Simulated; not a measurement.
# Electron bands of Y₂CF₂ MXene monolayer in an electric field

Y₂CF₂ MXene monolayer; a = 3.554 Å in the plane. A PBE calculation by the program (a plane-wave cutoff of 420 eV and 18 × 18 × 1 k-points). The field stands at right angles to the layer. Each panel has its zero at its own valence-band top.

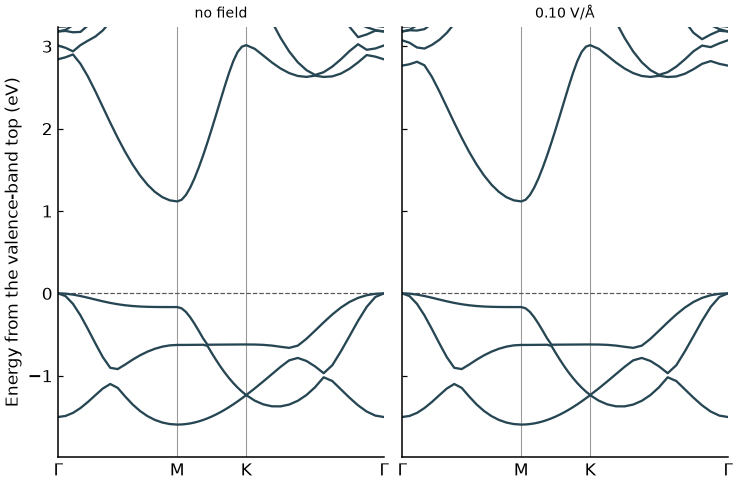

| field | gap on the path (eV) | smallest vertical gap (eV) | valence top | conduction bottom |
| --- | --- | --- | --- | --- |
| no field | 1.12 | 1.28 | Γ | M |
| 0.10 V/Å | 1.12 | 1.28 | Γ | M |

The gap on this path changes by less than 0.01 eV. Gaps from PBE tend to fall short of measured ones, often by a third or more.

Wall times of the underlying runs (PBE-D3(BJ), Y2CF2, 5 atoms, k-mesh 18×18×1, cutoff 420 eV), all on 2 threads of Intel Xeon Platinum 8559C (Emerald Rapids), shared host:

| run | wall time |
| --- | --- |
| SCF, bands and DOS | 10 s |
| SCF and bands | 13 s |
